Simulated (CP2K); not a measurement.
## NEXAFS of methoxyacetonitrile from linear-response TDDFT

Where do the core excitations of methoxyacetonitrile lie (C K edge), and which settings decide that?

Method: linear-response TDDFT with core-valence separation, all-electron GAPW, in CP2K 2026.2.

**1. Starting point**

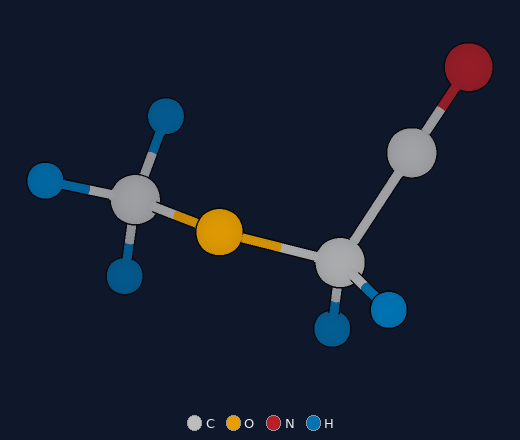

Start, viewed tilted; carbon light grey, oxygen orange, nitrogen red, hydrogen blue.

Bond lengths: C1–O2 1.423 Å, O2–C3 1.435 Å, C3–C4 1.473 Å, C4–N5 1.162 Å, C1–H6 1.094 Å, C1–H7 1.094 Å, C1–H8 1.093 Å, C3–H9 1.095 Å, C3–H10 1.096 Å. Angles: C1–O2–C3 112.7°, O2–C1–H6 111.0°, O2–C1–H7 110.5°, O2–C1–H8 108.2°, H6–C1–H7 110.2°, H6–C1–H8 108.4°, H7–C1–H8 108.5°, O2–C3–C4 112.8°, O2–C3–H9 106.6°, O2–C3–H10 109.9°, C4–C3–H9 108.9°, C4–C3–H10 111.3°, H9–C3–H10 107.0°, C3–C4–N5 178.7°.

**2. Geometry**

The start structure is a rough guess, built from the bonding pattern.

run.inp reads:

```
&GLOBAL
  PROJECT mol
  RUN_TYPE GEO_OPT
  PRINT_LEVEL LOW
  PREFERRED_DIAG_LIBRARY SCALAPACK
&END GLOBAL
&MOTION
  &GEO_OPT
    OPTIMIZER BFGS
    MAX_ITER 60
    MAX_FORCE 6.0E-4
    MAX_DR 6.0E-3
    RMS_DR 3.0E-3
  &END GEO_OPT
&END MOTION
&FORCE_EVAL
  &DFT
    BASIS_SET_FILE_NAME BASIS_MOLOPT_UZH
    POTENTIAL_FILE_NAME POTENTIAL_UZH
    CHARGE 0
    &MGRID
      CUTOFF 320
      REL_CUTOFF 40
    &END MGRID
    &SCF
      EPS_SCF 1.0E-6
      MAX_SCF 60
    &END SCF
    &XC
      &XC_FUNCTIONAL PBE
      &END XC_FUNCTIONAL
    &END XC
  &END DFT
  &SUBSYS
    &CELL
      ABC 12 12 12
      PERIODIC XYZ
    &END CELL
    &TOPOLOGY
      &CENTER_COORDINATES
      &END CENTER_COORDINATES
    &END TOPOLOGY
    &COORD
      C    -1.341500    0.029200    0.407100
      O    -0.460900   -0.834500   -0.302200
      C     0.735100   -0.171200   -0.736100
      C     1.694000    0.051100    0.359500
      N     2.450800    0.251600    1.217600
      H    -0.876800    0.391500    1.328600
      H    -1.640900    0.872700   -0.222400
      H    -2.236600   -0.539700    0.673000
      H     1.197900   -0.819600   -1.487500
      H     0.478900    0.768900   -1.237700
    &END COORD
    &KIND C
      BASIS_SET TZV2P-MOLOPT-PBE-GTH-q4
      POTENTIAL GTH-PBE-q4
    &END KIND
    &KIND O
      BASIS_SET TZV2P-MOLOPT-PBE-GTH-q6
      POTENTIAL GTH-PBE-q6
    &END KIND
    &KIND N
      BASIS_SET TZV2P-MOLOPT-PBE-GTH-q5
      POTENTIAL GTH-PBE-q5
    &END KIND
    &KIND H
      BASIS_SET TZV2P-MOLOPT-PBE-GTH-q1
      POTENTIAL GTH-PBE-q1
    &END KIND
  &END SUBSYS
&END FORCE_EVAL
```

The run is started by

```sh
> OMP_NUM_THREADS=2 cp2k.psmp -i run.inp -o run.out
```

Numbers of over 12 decimals in the logs are rounded to 6 here.

Log:

```text
 [... set-up and first SCF ...]
    17 DIIS/Diag.  0.90E-06    1.1     0.00000079       -45.9576640185 -2.64E-12
  *** SCF run converged in    17 steps ***
  Electronic density on regular grids:        -27.9999999704        0.0000000296
  Core density on regular grids:               27.9999999984       -0.0000000016
  Total charge density on r-space grids:        0.0000000280
  Total charge density g-space grids:           0.0000000280
  Overlap energy of the core charge distribution:               7.60558e-06
[...]
Total charge density on r-space grids:        0.0000000350
  Total charge density g-space grids:           0.0000000350
  Overlap energy of the core charge distribution:               6.95157e-06
  Self energy of the core charge distribution:               -113.415845
  Core Hamiltonian energy:                                     33.923246
  Hartree energy:                                              46.471296
  Exchange-correlation energy:                                -12.937491
  Total energy:                                               -45.958787
 ENERGY| Total FORCE_EVAL ( QS ) energy [hartree]            -45.958787
```

It took 5.1 min on 2 threads of Arm Neoverse V1, shared host; peak memory 1 GiB.

The optimisation converged. Bond lengths (Å): C1–O2 1.437, O2–C3 1.421, C3–C4 1.478, C4–N5 1.165, C–H 1.095 to 1.107.

**3. C K edge, PBEh(45%), aug-cc-pVDZ**

One atom of each bonding pattern is excited: C1 (bonded to O and 3 H), C3 (bonded to C, O and 2 H) and C4 (bonded to C and N).

run.inp reads:

```
&GLOBAL
  PROJECT mol
  RUN_TYPE ENERGY
  PRINT_LEVEL LOW
  PREFERRED_DIAG_LIBRARY SCALAPACK
&END GLOBAL
&FORCE_EVAL
  &DFT
    BASIS_SET_FILE_NAME EMSL_BASIS_SETS
    POTENTIAL_FILE_NAME POTENTIAL
    AUTO_BASIS RI_XAS MEDIUM
    CHARGE 0
    &MGRID
      CUTOFF 300
      REL_CUTOFF 50
      NGRIDS 5
    &END MGRID
    &QS
      METHOD GAPW
    &END QS
    &POISSON
      PERIODIC NONE
      PSOLVER WAVELET
    &END POISSON
    &SCF
      SCF_GUESS ATOMIC
      EPS_SCF 1.0E-07
      MAX_SCF 60
    &END SCF
    &XC
      &XC_FUNCTIONAL
        &HYB_GGA_XC_PBEH
          _BETA 0.45
        &END HYB_GGA_XC_PBEH
      &END XC_FUNCTIONAL
      &HF
        FRACTION 0.45
        &MEMORY
          MAX_MEMORY 4800
        &END MEMORY
      &END HF
    &END XC
    &XAS_TDP
      &DONOR_STATES
        DEFINE_EXCITED BY_INDEX
        ATOM_LIST 1 3 4
        STATE_TYPES 1s 1s 1s
        N_SEARCH 5
        LOCALIZE
      &END DONOR_STATES
      TAMM_DANCOFF T
      N_EXCITED 30
      GRID C 150 200
      &KERNEL
        RI_REGION 3
        &XC_FUNCTIONAL
          &HYB_GGA_XC_PBEH
            _BETA 0.45
          &END HYB_GGA_XC_PBEH
        &END XC_FUNCTIONAL
        &EXACT_EXCHANGE
          FRACTION 0.45
        &END EXACT_EXCHANGE
      &END KERNEL
    &END XAS_TDP
    &LOCALIZE
    &END LOCALIZE
  &END DFT
  &SUBSYS
    &CELL
      ABC 13 13 13
      PERIODIC NONE
    &END CELL
    &TOPOLOGY
      &CENTER_COORDINATES
      &END CENTER_COORDINATES
    &END TOPOLOGY
    &COORD
      C    -1.310316    0.078065    0.461575
      O    -0.516829   -0.818159   -0.333872
      C     0.692960   -0.224358   -0.784341
      C     1.655902    0.042711    0.304231
      N     2.405750    0.246449    1.171757
      H    -0.776549    0.383358    1.376511
      H    -1.588123    0.976265   -0.116986
      H    -2.215285   -0.474784    0.734380
      H     1.147601   -0.933265   -1.490128
      H     0.504889    0.723719   -1.323126
    &END COORD
    &KIND C
      BASIS_SET aug-cc-pVDZ
      POTENTIAL ALL
    &END KIND
    &KIND O
      BASIS_SET aug-cc-pVDZ
      POTENTIAL ALL
    &END KIND
    &KIND N
      BASIS_SET aug-cc-pVDZ
      POTENTIAL ALL
    &END KIND
    &KIND H
      BASIS_SET aug-cc-pVDZ
      POTENTIAL ALL
    &END KIND
  &END SUBSYS
&END FORCE_EVAL
```

Log:

```text
[banner, memory and clock lines left out]
 [... set-up lines ...]
 [... banner ...]
 TOTAL NUMBERS AND MAXIMUM NUMBERS
  Total number of            - Atomic kinds:                                   4
                             - Atoms:                                         10
                             - Shell sets:                                    65
                             - Shells:                                        70
                             - Primitive Cartesian functions:                120
                             - Cartesian basis functions:                    170
                             - Spherical basis functions:                    160
  Maximum angular momentum of the orbital basis functions:                     2
 SCF PARAMETERS         Density guess:                                    ATOMIC
                        max_scf:                                              60
                        max_scf_history:                                       0
                        max_diis:                                              4
                        eps_scf:                                        1.00E-07
                        eps_scf_history:                                0.00E+00
                        eps_diis:                                       1.00E-01
                        eps_eigval:                                     1.00E-05
                        level_shift [a.u.]:                             0.000000
                        Mixing method:                           DIRECT_P_MIXING
                        No outer SCF
 Extrapolation method: initial_guess
 Number of electrons:                                                         38
 Number of occupied orbitals:                                                 19
 Number of molecular orbitals:                                                19
 Number of orbital functions:                                                160
 Number of independent orbital functions:                                    160
 SCF WAVEFUNCTION OPTIMIZATION
  Step     Update method      Time    Convergence         Total energy    Change
     1 P_Mix/Diag. 0.40E+00   12.2     0.54837593      -248.0129474362 -2.48E+02
     2 P_Mix/Diag. 0.40E+00    2.8     0.32825679      -247.4436879344  5.69E-01
     3 P_Mix/Diag. 0.40E+00    2.8     0.19714910      -247.2093760935  2.34E-01
     4 P_Mix/Diag. 0.40E+00    2.9     0.11854887      -247.1089020840  1.00E-01
     5 P_Mix/Diag. 0.40E+00    2.8     0.07664467      -247.0635104181  4.54E-02
     6 DIIS/Diag.  0.47E-02    2.8     0.06693002      -247.0418092702  2.17E-02
     7 DIIS/Diag.  0.14E-02    2.8     0.00186059      -247.0175156852  2.43E-02
     8 DIIS/Diag.  0.12E-02    2.9     0.00082708      -247.0175190122 -3.33E-06
     9 DIIS/Diag.  0.16E-02    2.9     0.00038390      -247.0175188120  2.00E-07
    10 DIIS/Diag.  0.11E-03    2.8     0.00018504      -247.0175196153 -8.03E-07
    11 DIIS/Diag.  0.23E-04    2.8     0.00002005      -247.0175196337 -1.83E-08
    12 DIIS/Diag.  0.12E-04    2.8     0.00000366      -247.0175196343 -6.33E-10
    13 DIIS/Diag.  0.30E-05    2.9     0.00000185      -247.0175196344 -1.05E-10
    14 DIIS/Diag.  0.36E-05    2.9     0.00000152      -247.0175196344 -2.47E-12
    15 DIIS/Diag.  0.15E-05    2.8     0.00000041      -247.0175196344 -5.57E-12
    16 DIIS/Diag.  0.32E-06    2.9     0.00000014      -247.0175196344 -8.81E-13
    17 DIIS/Diag.  0.10E-06    2.9     0.00000006      -247.0175196344  1.14E-13
  *** SCF run converged in    17 steps ***
  Electronic density on regular grids:        -28.6769352027        9.3230647973
  Core density on regular grids:               38.0000000000       -0.0000000000
  Hard and soft densities (Lebedev):         -170.5875348600     -161.2644697412
  Total Rho_soft + Rho1_hard - Rho1_soft      -38.0000003214
  Total charge density (r-space):              -0.0000003214
  Total Rho_soft + Rho0_soft (g-space):        -0.0000003832
  Overlap energy of the core charge distribution:               2.62095e-05
  Self energy of the core charge distribution:               -215.100307
  Core Hamiltonian energy:                                    -33.721904
  Hartree energy:                                              76.286241
  Exchange-correlation energy:                                 -7.887702
  Hartree-Fock Exchange energy:                               -14.422701
  GAPW| Exc from hard and soft atomic rho1:                   -10.945734
  GAPW| local Eh = 1 center integrals:                        -41.225439
  Total energy:                                              -247.017520
  !===========================================================================!
  !                              XAS TDP                                      !
  !    Starting TDDFPT driven X-rays absorption spectroscopy calculations     !
  !===========================================================================!
  # Create and initialize the XAS_TDP environment
 LOCALIZE| The spread relative to a set of orbitals is computed
 LOCALIZE| Orbitals to be localized: Those with index between          1 and        5
 LOCALIZE| Spread defined by the Berry phase operator
 LOCALIZE| Optimal unitary transformation generated by Jacobi algorithm
  XAS_TDP| Reference calculation: Restricted Closed-Shell Kohn-Sham
  XAS_TDP| Tamm-Dancoff Approximation (TDA): On
  XAS_TDP| Transition Dipole Representation: VELOCITY
  XAS_TDP| EPS_PGF_XAS: 1.0E-05 (= EPS_PGF_ORB)
  XAS_TDP| EPS_FILTER: 1.0E-10
  XAS_TDP| Radial Grid(s) Info: Kind,  na,  nr
                                   C, 150, 200
  XAS_TDP| RI Region's Radius:  3.00 Ang
  XAS_TDP| XC Kernel Functional(s) used for the kernel:
 [... set-up lines ...]
  XAS_TDP| Exact Exchange Kernel: Yes
  EXACT_EXCHANGE| Scale: 0.450
  EXACT_EXCHANGE| Potential : Coulomb
  EXACT_EXCHANGE| EPS_SCREENING: 1.0E-08
  XAS_TDP| Overlap matrix occupation:  1.00
  # Localizing core orbitals for better identification
    Spread Functional     sum_in -w_i ln(|z_in|^2)    sum_in w_i(1-|z_in|^2)
                          sum_in w_i(1-|z_in|^2)/n
    Initial Spread (Berry) :                 0.4198238249        0.4194208570
                                             0.0838841714
    Localization by iterative Jacobi rotation
    Localization  for spin   1 converged in      2 iterations
    Spread Functional     sum_in -w_i ln(|z_in|^2)    sum_in w_i(1-|z_in|^2)
                          sum_in w_i(1-|z_in|^2)/n
    Total Spread (Berry) :                   0.4196084090        0.4192059033
                                             0.0838411807
  # Diagonalize localized MOs wrt the KS matrix in the subspace of each excited
    atom for better donor state identification.
  # Assign the relevant subset of the    5  lowest energy MOs to excited atoms
                    Associated    Associated        Distance to   MO spread (Ang^2)
  Spin  MO index    atom index     atom kind    MO center (Ang)   -w_i ln(|z_ij|^2)
     1         3             3             C          8.120E-05           2.755E-02
     1         4             1             C          8.682E-05           2.755E-02
     1         5             4             C          4.417E-05           2.758E-02
  # Integrating the xc kernel on the atomic grids ...
      Excited atom, natoms in RI_REGION:
                 1                    8
                 3                    9
                 4                    8
  # Computing the RI 3-center Coulomb integrals ...
  # Computing the RI 3-center Exchange integrals for batch    1(/   2) of 2 atoms of kind: C
  # Start of calculations for donor state of type 1s for atom   3 of kind C
    The following localized MO(s) have been associated with the donor state(s)
    based on the overlap with the components of a minimal STO basis:
                                             Spin   MO index     overlap(sum)
                                                1          3          0.99441
    The next best overlap for spin 1 is 0.00000 for MO with index    1
    Mulliken population analysis retricted to the associated MO(s) yields:
                                                  Spin  MO index     charge
                                                     1         3      0.994
    Calculations done:
    First singlet XAS excitation energy (eV):                285.179405
  # Start of calculations for donor state of type 1s for atom   4 of kind C
    The following localized MO(s) have been associated with the donor state(s)
    based on the overlap with the components of a minimal STO basis:
                                             Spin   MO index     overlap(sum)
                                                1          5          0.99644
    The next best overlap for spin 1 is 0.00000 for MO with index    1
    Mulliken population analysis retricted to the associated MO(s) yields:
                                                  Spin  MO index     charge
                                                     1         5      0.997
    Calculations done:
    First singlet XAS excitation energy (eV):                282.221807
  # Computing the RI 3-center Exchange integrals for batch    2(/   2) of 1 atoms of kind: C
  # Start of calculations for donor state of type 1s for atom   1 of kind C
    The following localized MO(s) have been associated with the donor state(s)
    based on the overlap with the components of a minimal STO basis:
                                             Spin   MO index     overlap(sum)
                                                1          4          0.99421
    The next best overlap for spin 1 is 0.00000 for MO with index    1
    Mulliken population analysis retricted to the associated MO(s) yields:
                                                  Spin  MO index     charge
                                                     1         4      0.994
    Calculations done:
    First singlet XAS excitation energy (eV):                284.624364
  !===========================================================================!
  !     End of TDDFPT driven X-rays absorption spectroscopy calculations      !
  !===========================================================================!
 ENERGY| Total FORCE_EVAL ( QS ) energy [hartree]           -247.017520
```

The job ended after 73 s (2 threads; peak memory 1.6 GiB).

160 basis functions. The leading line of an atom is its first one with 35 % of the strongest within 2.5 eV of its lowest line over the strength cut. The first lines with a strength over 0.0015, states within 0.01 eV together:

| atom | energy (eV) | states | strength, one atom |
| --- | --- | --- | --- |
| C1 (bonded to O and 3 H) | 284.62 | 1 | 0.0310 |
|  | 285.40 | 1 | 0.0018 |
|  | 285.91 | 1 | 0.0226 |
|  | 286.27 | 1 | 0.0273 |
|  | 286.74 | 1 | 0.0074 |
|  | 286.98 | 1 | 0.0058 |
|  | 287.37 | 1 | 0.0039 |
| C3 (bonded to C, O and 2 H) | 285.18 | 1 | 0.0240 |
|  | 286.33 | 1 | 0.0127 |
|  | 286.55 | 1 | 0.0034 |
|  | 287.52 | 1 | 0.0136 |
|  | 287.81 | 1 | 0.0314 |
|  | 287.98 | 1 | 0.0117 |
|  | 288.32 | 1 | 0.0090 |
| C4 (bonded to C and N) | 282.22 | 1 | 0.0495 |
|  | 282.53 | 1 | 0.0572 |
|  | 286.56 | 1 | 0.0023 |
|  | 286.77 | 1 | 0.0018 |
|  | 287.02 | 1 | 0.0053 |
|  | 287.45 | 1 | 0.0034 |
|  | 287.54 | 1 | 0.0017 |

On this uncorrected scale the thresholds (GW2X ionisation energy less its shift, from the run below) lie at C1 287.5, C3 288.9 and C4 287.4 eV; lines above them are discretised continuum.

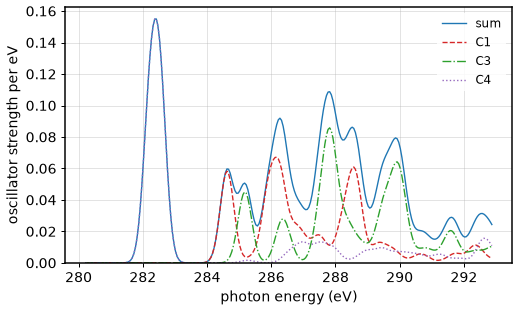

The C K spectrum of all atoms, Gaussian full width 0.5 eV.

(Continued in part 2 of 2.)

[Banner, clock and machine lines of the logs are left out without a mark of their own.]

[Logs are printed without paths, hosts, clocks, repeated set-up lines and the standing remarks that a program may print on its own settings, such as how far it seeks lower states.]

[Hosts, paths, dates, database ids (printed as entryN), source tags and the programs' standing remarks are cut or masked in the printed files.]
